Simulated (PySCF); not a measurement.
**One shape, several levels: AgI (SMILES [Ag][I])**

We compute a comparison of 3 runs (HF/def2-SVPD, PBE0/def2-SVP, MP2/def2-SVP) of AgI. 

Program for the calculation: PySCF 2.14.0.

### 1 The molecule

AgI has 2 atoms, charge 0, and is taken as a singlet. As SMILES, `[Ag][I]`. Geometry: the measured bond length.

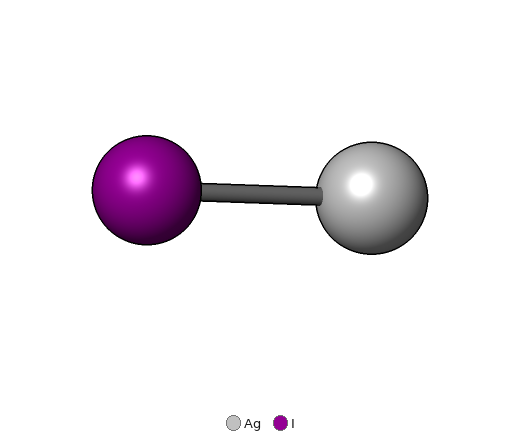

Viewed from a chosen angle; silver light grey, iodine purple.

### 2 Energy and gradient at HF/def2-SVPD (core potential) (run 1)

Input file input.py:

```python
# AgI
from pyscf import gto

molecule = gto.M(
    atom='''
Ag   0.000000   0.000000   0.000000
I    0.000000   0.000000   2.544621
''',
    verbose=4,
    max_memory=1860,
    ecp={'Ag': 'def2-svp', 'I': 'def2-svp'},
    basis='def2-svpd',
    spin=0,
)

calc0 = molecule.RHF()
calc0.conv_tol = 1e-10
calc0.kernel()
if not calc0.converged:
    calc0 = calc0.newton().run(calc0.mo_coeff, calc0.mo_occ)

energy = calc0.e_tot
print('Final energy', energy)
grad = calc0.nuc_grad_method().kernel()
dip = calc0.dip_moment()
pop, q = calc0.mulliken_pop()
```

On the command line:

```bash
$ OMP_NUM_THREADS=1 python input.py
```

The program printed:

```text
PySCF version 2.14.0

[INPUT] num. atoms = 2
[INPUT] num. electrons = 44
[INPUT] charge = 0
[INPUT] spin (= nelec alpha-beta = 2S) = 0
[INPUT] symmetry False subgroup None
[INPUT] Mole.unit = angstrom
[INPUT] Symbol           X                Y                Z      unit          X                Y                Z       unit  Magmom
[INPUT]  1 Ag     0.000000000000   0.000000000000   0.000000000000 AA    0.000000000000   0.000000000000   0.000000000000 Bohr   0.0
[INPUT]  2 I      0.000000000000   0.000000000000   2.544621000000 AA    0.000000000000   0.000000000000   4.808636780817 Bohr   0.0

nuclear repulsion = 98.7805945117171
number of shells = 25
number of NR pGTOs = 130
number of NR cGTOs = 69
basis = def2-svpd
ecp = {'Ag': 'def2-svp', 'I': 'def2-svp'}

[... 43 lines left out ...]
converged SCF energy = -442.798408762996
Final energy -442.79840876299585
[... 8 lines left out ...]
Dipole moment(X, Y, Z, Debye):  0.00000,  0.00000, -6.81656
[... 33 lines left out ...]
pop of  0 Ag 4f+2         0.00003
pop of  0 Ag 4f+3         0.00000
pop of  1 I 4s            1.82632
pop of  1 I 5s            0.21811
pop of  1 I 6s            1.19552
pop of  1 I 7s            0.70834
pop of  1 I 8s           -0.00665
pop of  1 I 4px           0.97337
pop of  1 I 4py           0.97337
pop of  1 I 4pz           0.98155
pop of  1 I 5px           1.04572
pop of  1 I 5py           1.04572
pop of  1 I 5pz           1.03482
pop of  1 I 6px           0.89183
pop of  1 I 6py           0.89183
pop of  1 I 6pz           0.78093
pop of  1 I 7px           0.99284
pop of  1 I 7py           0.99284
pop of  1 I 7pz           0.77017
pop of  1 I 8px           0.05411
pop of  1 I 8py           0.05411
pop of  1 I 8pz           0.02395
pop of  1 I 4dxy          1.96487
pop of  1 I 4dyz          1.96433
pop of  1 I 4dz^2         1.96389
pop of  1 I 4dxz          1.96433
pop of  1 I 4dx2-y2       1.96487
pop of  1 I 5dxy          0.03532
pop of  1 I 5dyz          0.03919
pop of  1 I 5dz^2         0.04551
pop of  1 I 5dxz          0.03919
pop of  1 I 5dx2-y2       0.03532
pop of  1 I 6dxy          0.00016
pop of  1 I 6dyz          0.00048
pop of  1 I 6dz^2         0.00087
pop of  1 I 6dxz          0.00048
pop of  1 I 6dx2-y2       0.00016
 ** Mulliken atomic charges  **
charge of    0Ag =      0.46778
charge of    1I =     -0.46778
```

It took 5.4 s on 1 thread of Intel Xeon at 2.70GHz, shared host; peak memory 0.14 GiB.

### 3 Energy and forces at PBE0/def2-SVP (core potential) (run 2)

Input file job.py:

```python
from pyscf import gto, dft

mol = gto.M(
    atom=[
    ('Ag', (0.000000, 0.000000, 0.000000)),
    ('I', (0.000000, 0.000000, 2.544621)),
],
    max_memory=1860,
    ecp={'Ag': 'def2-svp', 'I': 'def2-svp'},
    charge=0,
    verbose=3,
    basis='def2-svp',
)

myscf = dft.RKS(mol)
myscf.xc = 'pbe0'
myscf.grids.level = 5
myscf.conv_tol = 1e-10
myscf.kernel()
if not myscf.converged:
    myscf = myscf.newton().run(myscf.mo_coeff, myscf.mo_occ)

etot = myscf.e_tot
print('E(%s) = %.9f' % ('PBE0', etot))
grad = myscf.nuc_grad_method().kernel()
myscf.analyze()
```

On the command line:

```bash
$ OMP_NUM_THREADS=1 python job.py
```

The program printed:

```text
converged SCF energy = -444.708699886917
E(PBE0) = -444.708699887
--------------- RKS gradients ---------------
         x                y                z
0 Ag    -0.0000000000    -0.0000000000     0.0068160526
1 I     0.0000000000    -0.0000000000    -0.0068109663
----------------------------------------------
**** MO energy ****
MO #1   energy= -6.86357283073573  occ= 2
MO #2   energy= -4.87764564831606  occ= 2
MO #3   energy= -4.86787046891712  occ= 2
MO #4   energy= -4.86787046891712  occ= 2
MO #5   energy= -3.81102524915996  occ= 2
MO #6   energy= -2.39556636422676  occ= 2
MO #7   energy= -2.38954883242784  occ= 2
MO #8   energy= -2.38954883242783  occ= 2
MO #9   energy= -1.90458111822599  occ= 2
MO #10  energy= -1.9013151609614   occ= 2
MO #11  energy= -1.90131516096139  occ= 2
MO #12  energy= -1.89295385821835  occ= 2
MO #13  energy= -1.8929537069867   occ= 2
MO #14  energy= -0.670314735576755 occ= 2
MO #15  energy= -0.401687678141514 occ= 2
MO #16  energy= -0.390828611457883 occ= 2
MO #17  energy= -0.390828611457878 occ= 2
MO #18  energy= -0.379223552343848 occ= 2
MO #19  energy= -0.379223490845851 occ= 2
MO #20  energy= -0.283845144293042 occ= 2
MO #21  energy= -0.247772574883467 occ= 2
MO #22  energy= -0.247772574883463 occ= 2
MO #23  energy= -0.112409864996493 occ= 0
MO #24  energy= -0.00286601397626349 occ= 0
MO #25  energy= -0.00286601397625789 occ= 0
MO #26  energy= 0.0462055785677755 occ= 0
MO #27  energy= 0.0851615987659953 occ= 0
MO #28  energy= 0.27591465822248   occ= 0
MO #29  energy= 0.28596318118224   occ= 0
MO #30  energy= 0.285963181182244  occ= 0
MO #31  energy= 0.361877475621178  occ= 0
MO #32  energy= 0.379237540842748  occ= 0
MO #33  energy= 0.379237540842758  occ= 0
MO #34  energy= 0.406005695794987  occ= 0
MO #35  energy= 0.406005749841756  occ= 0
MO #36  energy= 0.440004514707976  occ= 0
MO #37  energy= 0.459534386115433  occ= 0
MO #38  energy= 0.459534386115444  occ= 0
MO #39  energy= 0.499745810371174  occ= 0
MO #40  energy= 0.499745975941178  occ= 0
MO #41  energy= 0.62173621651557   occ= 0
MO #42  energy= 0.654753853992231  occ= 0
MO #43  energy= 0.654753853992251  occ= 0
MO #44  energy= 0.913742715690951  occ= 0
MO #45  energy= 1.99691073268961   occ= 0
MO #46  energy= 2.56227182389331   occ= 0
MO #47  energy= 2.56227182389333   occ= 0
MO #48  energy= 2.56235567980382   occ= 0
MO #49  energy= 2.56235568838142   occ= 0
MO #50  energy= 2.56641955416326   occ= 0
MO #51  energy= 2.56641955416329   occ= 0
MO #52  energy= 2.58012283578987   occ= 0
MO #53  energy= 18.657756839421    occ= 0
MO #54  energy= 18.657756839421    occ= 0
MO #55  energy= 18.8222971029729   occ= 0
MO #56  energy= 53.7614578197216   occ= 0
MO #57  energy= 56.0232231338154   occ= 0
 ** Mulliken atomic charges  **
charge of    0Ag =     -0.02780
charge of    1I =      0.02780
Dipole moment(X, Y, Z, Debye): -0.00000,  0.00000, -4.90194
```

Wall time 14 s (1 thread of Intel Xeon at 2.70GHz, shared host); peak memory 0.57 GiB.

### 4 Energy and forces at MP2/def2-SVP (core potential) (run 3)

Input file input.py:

```python
# AgI
from pyscf import gto, mp

mol = gto.M(
    atom='''
Ag     0.000000     0.000000     0.000000
I      0.000000     0.000000     4.808637
''',
    charge=0,
    unit='bohr',
    max_memory=1860,
    ecp={'Ag': 'def2-svp', 'I': 'def2-svp'},
    basis='def2-svp',
    verbose=4,
)

mf = mol.RHF()
mf.conv_tol = 1e-10
mf.kernel()
if not mf.converged:
    mf = mf.newton().run(mf.mo_coeff, mf.mo_occ)

pt = mp.MP2(mf, frozen=4).run()
energy = pt.e_tot
print('E(%s) = %.9f' % ('MP2', energy))
grad = pt.nuc_grad_method().kernel()
dip = mf.dip_moment()
pop, q = mf.mulliken_pop()
```

On the command line:

```bash
$ OMP_NUM_THREADS=1 python input.py
```

The program printed:

```text
PySCF version 2.14.0

[INPUT] num. atoms = 2
[INPUT] num. electrons = 44
[INPUT] charge = 0
[INPUT] spin (= nelec alpha-beta = 2S) = 0
[INPUT] symmetry False subgroup None
[INPUT] Mole.unit = bohr
[INPUT] Symbol           X                Y                Z      unit          X                Y                Z       unit  Magmom
[INPUT]  1 Ag     0.000000000000   0.000000000000   0.000000000000 AA    0.000000000000   0.000000000000   0.000000000000 Bohr   0.0
[INPUT]  2 I      0.000000000000   0.000000000000   2.544621115987 AA    0.000000000000   0.000000000000   4.808637000000 Bohr   0.0

nuclear repulsion = 98.7805900091856
number of shells = 21
number of NR pGTOs = 118
number of NR cGTOs = 57
basis = def2-svp
ecp = {'Ag': 'def2-svp', 'I': 'def2-svp'}

[... 43 lines left out ...]
converged SCF energy = -442.796452048838
[... 14 lines left out ...]
Dipole moment(X, Y, Z, Debye):  0.00000,  0.00000, -6.72486
[... 21 lines left out ...]
pop of  0 Ag 5dyz         0.17887
pop of  0 Ag 5dz^2        0.18017
pop of  0 Ag 5dxz         0.17887
pop of  0 Ag 5dx2-y2      0.17044
pop of  0 Ag 4f-3         0.00000
pop of  0 Ag 4f-2         0.00003
pop of  0 Ag 4f-1         0.00010
pop of  0 Ag 4f+0         0.00020
pop of  0 Ag 4f+1         0.00010
pop of  0 Ag 4f+2         0.00003
pop of  0 Ag 4f+3         0.00000
pop of  1 I 4s            1.82639
pop of  1 I 5s            0.21803
pop of  1 I 6s            1.18629
pop of  1 I 7s            0.72769
pop of  1 I 4px           0.97332
pop of  1 I 4py           0.97332
pop of  1 I 4pz           0.98181
pop of  1 I 5px           1.04577
pop of  1 I 5py           1.04577
pop of  1 I 5pz           1.03448
pop of  1 I 6px           0.88708
pop of  1 I 6py           0.88708
pop of  1 I 6pz           0.77147
pop of  1 I 7px           1.02765
pop of  1 I 7py           1.02765
pop of  1 I 7pz           0.83350
pop of  1 I 4dxy          1.96492
pop of  1 I 4dyz          1.96445
pop of  1 I 4dz^2         1.96401
pop of  1 I 4dxz          1.96445
pop of  1 I 4dx2-y2       1.96492
pop of  1 I 5dxy          0.03521
pop of  1 I 5dyz          0.03900
pop of  1 I 5dz^2         0.04579
pop of  1 I 5dxz          0.03900
pop of  1 I 5dx2-y2       0.03521
 ** Mulliken atomic charges  **
charge of    0Ag =      0.46428
charge of    1I =     -0.46428
```

Wall time 6.9 s (1 thread of Intel Xeon at 2.70GHz, shared host); peak memory 0.3 GiB.

### 5 Overview of the runs

```csv
run,level,integration grid,frozen core orbitals,energy (Eh),dipole moment (D) of the reference,HOMO energy (eV),LUMO energy (eV),wall time
1,HF/def2-SVPD (core potential),–,–,-442.798409,6.82,-8.91,-0.53,5.4 s
2,PBE0/def2-SVP (core potential),5,–,-444.708700,4.90,-6.74,-3.06,14 s
3,MP2/def2-SVP (core potential),–,4,-443.241997,6.72,-8.83,-0.48,6.9 s
```

### 6 What came out

| quantity | value |
| --- | --- |
| run 3: total energy | -443.24200 Eh |
| run 3: dipole moment (Hartree–Fock density) | 6.72 D |
| run 3: HOMO energy (Hartree–Fock orbitals) | -8.83 eV |
| run 3: LUMO energy (Hartree–Fock orbitals) | -0.48 eV |
| run 3: HOMO–LUMO gap (Hartree–Fock orbitals) | 8.35 eV |
| run 3: correlation energy (4 core orbitals frozen) | -445.5 mEh |
| run 3: largest force on an atom | 0.310 eV/Å |

In words: All runs together took 26 s, the longest 14 s.
